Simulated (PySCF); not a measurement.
# C4H6Si: core binding energies at several levels of theory, part 4 of 4

PySCF 2.14.0. Atoms count from 0. The steps go on from the part before.

## Step 8: Core-electron binding energies: SCAN, X2C

What the job is given:

```
{"job": {"kind": "xps", "basis": "def2-TZVP"}, "charge": 0, "multiplicity": 1}
C      2.070587    -1.384348     0.343378
C      1.562216    -0.306234     0.109775
C      0.956718     0.952653    -0.162383
C     -0.376701     1.138508    -0.242533
Si    -1.638162    -0.233593    -0.008472
H      2.517468    -2.339379     0.549913
H      1.644805     1.795175    -0.309206
H     -0.724875     2.155517    -0.457276
H     -1.442852    -1.314153    -1.022129
H     -1.524409    -0.832694     1.355825
H     -3.006795     0.342601    -0.172349
```

Level: delta-SCF UKS SCAN, def2-TZVP on the ionised atom, pcseg-1 elsewhere, spin-free X2C.

Output:

```text
ground state, core basis on atom 0 (C), 121 functions
  cycle   1  E = -445.87457450  |g| = 4.12e-01
  cycle   2  E = -445.85979353  |g| = 4.60e-01
  cycle   3  E = -445.91749723  |g| = 1.31e-01
  cycle   4  E = -445.92156849  |g| = 5.91e-02
  cycle   5  E = -445.92252538  |g| = 1.44e-02
  cycle   6  E = -445.92256746  |g| = 7.57e-03
  cycle   7  E = -445.92258476  |g| = 6.66e-04
  cycle   8  E = -445.92258414  |g| = 2.58e-04
  E(ground) = -445.96152634 Eh
hole in C 1s of atom 0
  cycle   1  E = -434.66794302  |g| = 1.47e+00
  cycle   2  E = -431.55984084  |g| = 2.21e+00
  cycle   3  E = -434.71356248  |g| = 8.34e-01
  cycle   4  E = -435.09193246  |g| = 5.11e-01
  cycle   5  E = -435.20470667  |g| = 2.55e-01
  cycle   6  E = -435.23638595  |g| = 5.51e-02
  cycle   7  E = -435.23842105  |g| = 2.07e-02
  cycle   8  E = -435.23878824  |g| = 1.31e-02
  cycle   9  E = -435.23896332  |g| = 7.55e-03
  cycle  10  E = -435.23913036  |g| = 5.08e-03
  cycle  11  E = -435.23920230  |g| = 2.31e-03
  cycle  12  E = -435.23921853  |g| = 1.29e-03
  cycle  13  E = -435.23922525  |g| = 7.64e-04
  cycle  14  E = -435.23922829  |g| = 4.30e-04
  E(ion) = -435.27684840 Eh   <S^2> = 0.8455   hole on atom = 1.000   binding energy = 290.745 eV
ground state, core basis on atom 1 (C), 121 functions
  cycle   1  E = -445.92306180  |g| = 3.77e-02
  cycle   2  E = -445.92045479  |g| = 1.03e-01
  cycle   3  E = -445.92341627  |g| = 9.33e-03
  cycle   4  E = -445.92343956  |g| = 2.13e-03
  cycle   5  E = -445.92344095  |g| = 9.03e-04
  cycle   6  E = -445.92344046  |g| = 4.87e-04
  E(ground) = -445.96275952 Eh
hole in C 1s of atom 1
  cycle   1  E = -434.66433964  |g| = 1.47e+00
  cycle   2  E = -432.04707044  |g| = 2.26e+00
  cycle   3  E = -434.83430096  |g| = 6.66e-01
  cycle   4  E = -434.88205652  |g| = 7.46e-01
  cycle   5  E = -435.18672591  |g| = 2.37e-01
  cycle   6  E = -435.20539893  |g| = 1.57e-01
  cycle   7  E = -435.21872846  |g| = 2.87e-02
  cycle   8  E = -435.21942524  |g| = 1.43e-02
  cycle   9  E = -435.21977418  |g| = 9.03e-03
  cycle  10  E = -435.22020267  |g| = 6.26e-03
  cycle  11  E = -435.22044623  |g| = 4.38e-03
  cycle  12  E = -435.22054695  |g| = 3.28e-03
  cycle  13  E = -435.22061679  |g| = 1.97e-03
  cycle  14  E = -435.22063743  |g| = 1.02e-03
  cycle  15  E = -435.22064078  |g| = 5.40e-04
  cycle  16  E = -435.22064240  |g| = 1.84e-04
  E(ion) = -435.25784242 Eh   <S^2> = 0.9158   hole on atom = 1.000   binding energy = 291.296 eV
ground state, core basis on atom 2 (C), 121 functions
  cycle   1  E = -445.92105557  |g| = 2.76e-02
  cycle   2  E = -445.92005662  |g| = 6.58e-02
  cycle   3  E = -445.92121720  |g| = 1.14e-02
  cycle   4  E = -445.92125207  |g| = 3.64e-03
  cycle   5  E = -445.92125514  |g| = 2.07e-03
  cycle   6  E = -445.92125668  |g| = 3.67e-04
  E(ground) = -445.95973113 Eh
hole in C 1s of atom 2
  cycle   1  E = -434.63537178  |g| = 1.47e+00
  cycle   2  E = -433.14955571  |g| = 2.04e+00
  cycle   3  E = -434.84566444  |g| = 7.69e-01
  cycle   4  E = -434.95995638  |g| = 6.02e-01
  cycle   5  E = -435.18010168  |g| = 1.78e-01
  cycle   6  E = -435.19541070  |g| = 1.00e-01
  cycle   7  E = -435.20113259  |g| = 1.75e-02
  cycle   8  E = -435.20147593  |g| = 7.61e-03
  cycle   9  E = -435.20163577  |g| = 6.30e-03
  cycle  10  E = -435.20181340  |g| = 5.51e-03
  cycle  11  E = -435.20199777  |g| = 4.55e-03
  cycle  12  E = -435.20212628  |g| = 2.65e-03
  cycle  13  E = -435.20215542  |g| = 1.26e-03
  cycle  14  E = -435.20216306  |g| = 6.74e-04
  cycle  15  E = -435.20216370  |g| = 3.98e-04
  E(ion) = -435.23922935 Eh   <S^2> = 0.8699   hole on atom = 1.000   binding energy = 291.720 eV
ground state, core basis on atom 3 (C), 121 functions
  cycle   1  E = -445.92091821  |g| = 2.82e-02
  cycle   2  E = -445.92009712  |g| = 6.12e-02
  cycle   3  E = -445.92112456  |g| = 6.08e-03
  cycle   4  E = -445.92113413  |g| = 3.50e-03
  cycle   5  E = -445.92113396  |g| = 2.36e-03
  cycle   6  E = -445.92113502  |g| = 5.88e-04
  cycle   7  E = -445.92113423  |g| = 1.15e-04
  E(ground) = -445.95927197 Eh
hole in C 1s of atom 3
  cycle   1  E = -434.66457620  |g| = 1.48e+00
  cycle   2  E = -433.19407453  |g| = 2.00e+00
  cycle   3  E = -434.87307457  |g| = 7.84e-01
  cycle   4  E = -435.07705906  |g| = 5.24e-01
  cycle   5  E = -435.21042343  |g| = 2.56e-01
  cycle   6  E = -435.24522670  |g| = 4.10e-02
  cycle   7  E = -435.24647575  |g| = 1.26e-02
  cycle   8  E = -435.24663339  |g| = 8.38e-03
  cycle   9  E = -435.24672243  |g| = 4.75e-03
  cycle  10  E = -435.24679908  |g| = 3.71e-03
  cycle  11  E = -435.24685540  |g| = 2.12e-03
  cycle  12  E = -435.24686986  |g| = 9.10e-04
  cycle  13  E = -435.24687054  |g| = 4.17e-04
  E(ion) = -435.28405560 Eh   <S^2> = 0.8250   hole on atom = 1.000   binding energy = 290.487 eV
ground state, core basis on atom 4 (Si), 123 functions
  cycle   1  E = -445.94415600  |g| = 4.51e-02
  cycle   2  E = -445.94343694  |g| = 5.87e-02
  cycle   3  E = -445.94414436  |g| = 2.88e-02
  cycle   4  E = -445.94439164  |g| = 5.62e-03
  cycle   5  E = -445.94439748  |g| = 1.94e-03
  cycle   6  E = -445.94439941  |g| = 4.54e-04
  E(ground) = -445.94092404 Eh
hole in Si 1s of atom 4
  cycle   1  E = -377.00299637  |g| = 2.95e+00
  cycle   2  E = -376.59632291  |g| = 1.89e+00
  cycle   3  E = -377.23438433  |g| = 9.48e-01
  cycle   4  E = -377.76032672  |g| = 5.39e-01
  cycle   5  E = -377.88985343  |g| = 2.84e-01
  cycle   6  E = -377.92532757  |g| = 1.59e-01
  cycle   7  E = -377.93864951  |g| = 3.35e-02
  cycle   8  E = -377.93921067  |g| = 9.53e-03
  cycle   9  E = -377.93925731  |g| = 2.38e-03
  cycle  10  E = -377.93925867  |g| = 1.23e-03
  cycle  11  E = -377.93926007  |g| = 3.85e-04
  E(ion) = -377.94377205 Eh   <S^2> = 0.7522   hole on atom = 1.000   binding energy = 1850.297 eV
hole in Si 2p of atom 4
  cycle   1  E = -441.67657717  |g| = 1.18e+00
  cycle   2  E = -441.29608240  |g| = 1.15e+00
  cycle   3  E = -441.78676904  |g| = 5.30e-01
  cycle   4  E = -441.94639664  |g| = 2.85e-01
  cycle   5  E = -441.98604454  |g| = 1.15e-01
  cycle   6  E = -441.99072525  |g| = 7.79e-02
  cycle   7  E = -441.99393870  |g| = 1.58e-02
  cycle   8  E = -441.99407966  |g| = 3.61e-03
  cycle   9  E = -441.99408580  |g| = 1.51e-03
  cycle  10  E = -441.99408707  |g| = 5.20e-04
  cycle  11  E = -441.99408700  |g| = 1.78e-04
  E(ion) = -442.00362171 Eh   <S^2> = 0.7519   hole on atom = 1.003   binding energy = 107.139 eV
  2p3/2 = 106.930 eV   2p1/2 = 107.541 eV
```

Wall time 33 s (1 thread of Arm Neoverse V1, shared host); peak memory 0.54 GiB.

Binding energies by hole, beside the orbital energy of the ground state; the difference holds orbital relaxation and, for a density functional, its self-interaction error:

```
       hole  stands for               environment  ΔSCF (eV; 2p as the shell's mean)  −ε (eV)   ⟨S²⟩
  C1s on C0          C0    terminal alkyne carbon                             290.74    273.9  0.846
  C1s on C1          C1             alkyne carbon                  291.30 (doubtful)    274.0  0.916
  C1s on C2          C2                 alkene CH                  291.72 (doubtful)    274.7  0.870
  C1s on C3          C3                 alkene CH                             290.49    273.9  0.825
Si1s on Si4         Si4  silicon bonded to C, 3 H                            1850.30   1794.2  0.752
Si2p on Si4         Si4  silicon bonded to C, 3 H                             107.13     96.2  0.752
```

Doubtful: the ion did not converge, its hole moved, or its ⟨S²⟩ is well above 0.75. Rows just under that mark are hardly safer.

With the spin-orbit splitting: Si4 2p3/2 106.93, 2p1/2 107.54 eV. The table gives each 2p level as the mean over the whole 2p shell (two parts 2p3/2, one part 2p1/2), which differs a little from the single hole in the log.

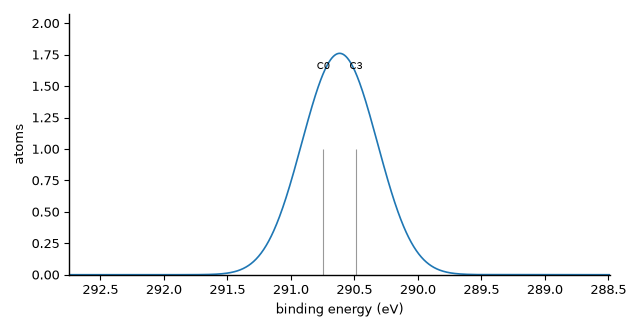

The C1s photoelectron lines, weighted by the number of atoms. Only 2 of the 4 C atoms are covered by sound results. Lines are broadened to a width of 0.60 eV (Gaussian).

## Step 9: X-ray photoelectron lines: SCAN, non-relativistic

The job, as its differences from that of step 8:

```diff
@@ -1,2 +1,2 @@
-{"job": {"kind": "xps", "basis": "def2-TZVP"}, "charge": 0, "multiplicity": 1}
+{"job": {"kind": "xps", "x2c": false}, "charge": 0, "multiplicity": 1}
 C      2.070587    -1.384348     0.343378
```

With the program's defaults for keys left out, this is: delta-SCF UKS SCAN, pcX-2 on the ionised atom, pcseg-1 elsewhere, non-relativistic.

Output:

```text
ground state, core basis on atom 0 (C), 135 functions
  cycle   1  E = -445.26744530  |g| = 4.18e-01
  cycle   2  E = -445.25368607  |g| = 4.58e-01
  cycle   3  E = -445.31037828  |g| = 1.27e-01
  cycle   4  E = -445.31384696  |g| = 6.78e-02
  cycle   5  E = -445.31510148  |g| = 1.52e-02
  cycle   6  E = -445.31514502  |g| = 8.34e-03
  cycle   7  E = -445.31516703  |g| = 6.92e-04
  cycle   8  E = -445.31516790  |g| = 2.17e-04
  E(ground) = -445.35379091 Eh
hole in C 1s of atom 0
  cycle   1  E = -434.06263089  |g| = 1.50e+00
  cycle   2  E = -430.89104141  |g| = 2.39e+00
  cycle   3  E = -434.22026857  |g| = 7.62e-01
  cycle   4  E = -434.45025351  |g| = 6.11e-01
  cycle   5  E = -434.63014167  |g| = 2.07e-01
  cycle   6  E = -434.64883032  |g| = 5.80e-02
  cycle   7  E = -434.65091766  |g| = 2.41e-02
  cycle   8  E = -434.65136843  |g| = 1.45e-02
  cycle   9  E = -434.65155810  |g| = 7.20e-03
  cycle  10  E = -434.65173017  |g| = 4.79e-03
  cycle  11  E = -434.65179654  |g| = 2.03e-03
  cycle  12  E = -434.65180812  |g| = 1.21e-03
  cycle  13  E = -434.65181338  |g| = 7.35e-04
  cycle  14  E = -434.65181662  |g| = 3.96e-04
  E(ion) = -434.68937312 Eh   <S^2> = 0.8530   hole on atom = 1.000   binding energy = 290.194 eV
ground state, core basis on atom 1 (C), 135 functions
  cycle   1  E = -445.31551584  |g| = 5.08e-02
  cycle   2  E = -445.31340918  |g| = 9.37e-02
  cycle   3  E = -445.31560277  |g| = 2.81e-02
  cycle   4  E = -445.31581133  |g| = 8.30e-03
  cycle   5  E = -445.31582965  |g| = 1.22e-03
  cycle   6  E = -445.31582940  |g| = 5.57e-04
  cycle   7  E = -445.31582857  |g| = 1.42e-04
  E(ground) = -445.35481852 Eh
hole in C 1s of atom 1
  cycle   1  E = -434.05822518  |g| = 1.51e+00
  cycle   2  E = -431.34047819  |g| = 2.44e+00
  cycle   3  E = -434.27484085  |g| = 6.40e-01
  cycle   4  E = -434.24104739  |g| = 7.96e-01
  cycle   5  E = -434.59721849  |g| = 2.40e-01
  cycle   6  E = -434.61784928  |g| = 1.52e-01
  cycle   7  E = -434.63007642  |g| = 3.49e-02
  cycle   8  E = -434.63101544  |g| = 1.52e-02
  cycle   9  E = -434.63143839  |g| = 9.95e-03
  cycle  10  E = -434.63194964  |g| = 6.85e-03
  cycle  11  E = -434.63221275  |g| = 4.56e-03
  cycle  12  E = -434.63231156  |g| = 3.02e-03
  cycle  13  E = -434.63236140  |g| = 1.87e-03
  cycle  14  E = -434.63237582  |g| = 9.21e-04
  cycle  15  E = -434.63237953  |g| = 4.75e-04
  E(ion) = -434.66947107 Eh   <S^2> = 0.9262   hole on atom = 1.000   binding energy = 290.763 eV
ground state, core basis on atom 2 (C), 135 functions
  cycle   1  E = -445.31293655  |g| = 4.35e-02
  cycle   2  E = -445.31226705  |g| = 5.46e-02
  cycle   3  E = -445.31272684  |g| = 3.47e-02
  cycle   4  E = -445.31305007  |g| = 1.12e-02
  cycle   5  E = -445.31308183  |g| = 2.01e-03
  cycle   6  E = -445.31308391  |g| = 3.60e-04
  E(ground) = -445.35133827 Eh
hole in C 1s of atom 2
  cycle   1  E = -434.02913178  |g| = 1.51e+00
  cycle   2  E = -432.50414093  |g| = 2.18e+00
  cycle   3  E = -434.30696424  |g| = 7.13e-01
  cycle   4  E = -434.33210036  |g| = 6.41e-01
  cycle   5  E = -434.58929919  |g| = 1.82e-01
  cycle   6  E = -434.60582564  |g| = 9.90e-02
  cycle   7  E = -434.61118261  |g| = 2.05e-02
  cycle   8  E = -434.61160475  |g| = 8.10e-03
  cycle   9  E = -434.61177342  |g| = 6.73e-03
  cycle  10  E = -434.61194658  |g| = 5.68e-03
  cycle  11  E = -434.61213848  |g| = 4.70e-03
  cycle  12  E = -434.61227646  |g| = 2.54e-03
  cycle  13  E = -434.61229676  |g| = 1.13e-03
  cycle  14  E = -434.61230475  |g| = 6.26e-04
  cycle  15  E = -434.61230536  |g| = 3.56e-04
  E(ion) = -434.64942007 Eh   <S^2> = 0.8751   hole on atom = 1.000   binding energy = 291.214 eV
ground state, core basis on atom 3 (C), 135 functions
  cycle   1  E = -445.31282566  |g| = 4.48e-02
  cycle   2  E = -445.31220580  |g| = 5.41e-02
  cycle   3  E = -445.31278253  |g| = 2.66e-02
  cycle   4  E = -445.31298745  |g| = 5.95e-03
  cycle   5  E = -445.31299607  |g| = 2.47e-03
  cycle   6  E = -445.31299583  |g| = 7.22e-04
  cycle   7  E = -445.31299707  |g| = 1.71e-04
  E(ground) = -445.35088950 Eh
hole in C 1s of atom 3
  cycle   1  E = -434.05885207  |g| = 1.51e+00
  cycle   2  E = -432.54166658  |g| = 2.16e+00
  cycle   3  E = -434.36135451  |g| = 7.02e-01
  cycle   4  E = -434.43157749  |g| = 5.92e-01
  cycle   5  E = -434.63269447  |g| = 2.16e-01
  cycle   6  E = -434.65642419  |g| = 4.73e-02
  cycle   7  E = -434.65807903  |g| = 1.10e-02
  cycle   8  E = -434.65824535  |g| = 6.23e-03
  cycle   9  E = -434.65831974  |g| = 4.97e-03
  cycle  10  E = -434.65838180  |g| = 3.78e-03
  cycle  11  E = -434.65842543  |g| = 1.78e-03
  cycle  12  E = -434.65843467  |g| = 8.24e-04
  cycle  13  E = -434.65843649  |g| = 4.08e-04
  E(ion) = -434.69560960 Eh   <S^2> = 0.8285   hole on atom = 1.000   binding energy = 289.945 eV
ground state, core basis on atom 4 (Si), 146 functions
  cycle   1  E = -445.34741356  |g| = 2.75e-02
  cycle   2  E = -445.34700130  |g| = 4.11e-02
  cycle   3  E = -445.34746103  |g| = 1.40e-02
  cycle   4  E = -445.34750852  |g| = 7.02e-03
  cycle   5  E = -445.34752110  |g| = 2.52e-03
  cycle   6  E = -445.34752443  |g| = 2.23e-04
  E(ground) = -445.34472786 Eh
hole in Si 1s of atom 4
  cycle   1  E = -376.59403700  |g| = 4.32e+00
  cycle   2  E = -376.29044629  |g| = 2.25e+00
  cycle   3  E = -376.82248582  |g| = 1.06e+00
  cycle   4  E = -377.35500739  |g| = 6.69e-01
  cycle   5  E = -377.57620055  |g| = 3.38e-01
  cycle   6  E = -377.62650848  |g| = 1.84e-01
  cycle   7  E = -377.64308499  |g| = 6.22e-02
  cycle   8  E = -377.64506160  |g| = 1.40e-02
  cycle   9  E = -377.64515880  |g| = 3.61e-03
  cycle  10  E = -377.64516580  |g| = 1.41e-03
  cycle  11  E = -377.64516661  |g| = 4.54e-04
  E(ion) = -377.64924578 Eh   <S^2> = 0.7524   hole on atom = 1.000   binding energy = 1842.088 eV
hole in Si 2p of atom 4
  cycle   1  E = -441.08393392  |g| = 1.22e+00
  cycle   2  E = -440.74715096  |g| = 1.20e+00
  cycle   3  E = -441.22760375  |g| = 4.99e-01
  cycle   4  E = -441.35900852  |g| = 2.84e-01
  cycle   5  E = -441.39875121  |g| = 1.15e-01
  cycle   6  E = -441.40363298  |g| = 7.53e-02
  cycle   7  E = -441.40661368  |g| = 1.66e-02
  cycle   8  E = -441.40675847  |g| = 4.30e-03
  cycle   9  E = -441.40676691  |g| = 1.50e-03
  cycle  10  E = -441.40676790  |g| = 5.10e-04
  cycle  11  E = -441.40676869  |g| = 1.87e-04
  E(ion) = -441.41565296 Eh   <S^2> = 0.7522   hole on atom = 1.002   binding energy = 106.916 eV
  2p3/2 = 106.704 eV   2p1/2 = 107.320 eV
```

Wall time 34 s (1 thread of Arm Neoverse V1, shared host); peak memory 0.54 GiB.

Binding energies by hole, beside the orbital energy of the ground state; the difference holds orbital relaxation and, for a density functional, its self-interaction error:

```csv
hole,stands for,environment,ΔSCF (eV; 2p as the shell's mean),−ε (eV),⟨S²⟩
C1s on C0,C0,terminal alkyne carbon,290.19 (doubtful),273.9,0.853
C1s on C1,C1,alkyne carbon,290.76 (doubtful),274.0,0.926
C1s on C2,C2,alkene CH,291.21 (doubtful),274.7,0.875
C1s on C3,C3,alkene CH,289.94,273.9,0.828
Si1s on Si4,Si4,"silicon bonded to C, 3 H",1842.09,1789.1,0.752
Si2p on Si4,Si4,"silicon bonded to C, 3 H",106.91,96.1,0.752
```

Doubtful: the ion did not converge, its hole moved, or its ⟨S²⟩ is well above 0.75.

With the spin-orbit splitting: Si4 2p3/2 106.70, 2p1/2 107.32 eV. The table gives each 2p level as the mean over the whole 2p shell (two parts 2p3/2, one part 2p1/2), which differs a little from the single hole in the log.

## Step 10: Outcome

This closing draws on all 4 parts.

| quantity | value |
| --- | --- |
| C1s binding energies, SCAN/pcX-2 (standing for 1 of 4 atoms) | C3 290.05 eV |
| Si1s binding energies, SCAN/pcX-2 | Si4 1846.44 eV |
| Si2p binding energies, SCAN/pcX-2 | Si4 106.87 eV |
| C1s binding energies, B3LYP/pcX-2 | C2 291.41, C1 291.05, C0 290.48, C3 290.15 eV |
| Si1s binding energies, B3LYP/pcX-2 | Si4 1845.12 eV |
| Si2p binding energies, B3LYP/pcX-2 | Si4 106.87 eV |
| C1s binding energies, PBE0/pcX-2 | C2 290.90, C1 290.52, C0 289.94, C3 289.67 eV |
| Si1s binding energies, PBE0/pcX-2 | Si4 1844.26 eV |
| Si2p binding energies, PBE0/pcX-2 | Si4 106.53 eV |
| C1s binding energies, PBE/pcX-2 | C2 290.46, C1 290.08, C0 289.52, C3 289.29 eV |
| Si1s binding energies, PBE/pcX-2 | Si4 1843.11 eV |
| Si2p binding energies, PBE/pcX-2 | Si4 106.20 eV |
| Si1s binding energies, HF/pcX-2 | Si4 1847.37 eV |
| Si2p binding energies, HF/pcX-2 | Si4 106.35 eV |
| C1s binding energies, SCAN/pcX-1 (standing for 2 of 4 atoms) | C0 290.36, C3 290.07 eV |
| Si1s binding energies, SCAN/pcX-1 | Si4 1846.50 eV |
| Si2p binding energies, SCAN/pcX-1 | Si4 107.02 eV |
| C1s binding energies, SCAN/def2-TZVP (standing for 2 of 4 atoms) | C0 290.74, C3 290.49 eV |
| Si1s binding energies, SCAN/def2-TZVP | Si4 1850.30 eV |
| Si2p binding energies, SCAN/def2-TZVP | Si4 107.13 eV |
| C1s binding energies, SCAN/pcX-2, non-relativistic (standing for 1 of 4 atoms) | C3 289.94 eV |
| Si1s binding energies, SCAN/pcX-2, non-relativistic | Si4 1842.09 eV |
| Si2p binding energies, SCAN/pcX-2, non-relativistic | Si4 106.91 eV |

In words: Single values in the summary come from the first sound run of each kind (SCAN/pcX-2), which need not be the best level. At B3LYP/pcX-2: The C1s levels kept as sound span 1.26 eV, from C3 (alkene CH) up to C2 (alkene CH). At PBE0/pcX-2: The C1s levels kept as sound span 1.23 eV, from C3 (alkene CH) up to C2 (alkene CH). At PBE/pcX-2: The C1s levels kept as sound span 1.18 eV, from C3 (alkene CH) up to C2 (alkene CH). At SCAN/pcX-1: The C1s levels kept as sound span 0.29 eV, from C3 (alkene CH) up to C0 (terminal alkyne carbon). Only 2 of the 4 C atoms are covered by sound results. At SCAN/def2-TZVP: The C1s levels kept as sound span 0.26 eV, from C3 (alkene CH) up to C0 (terminal alkyne carbon).
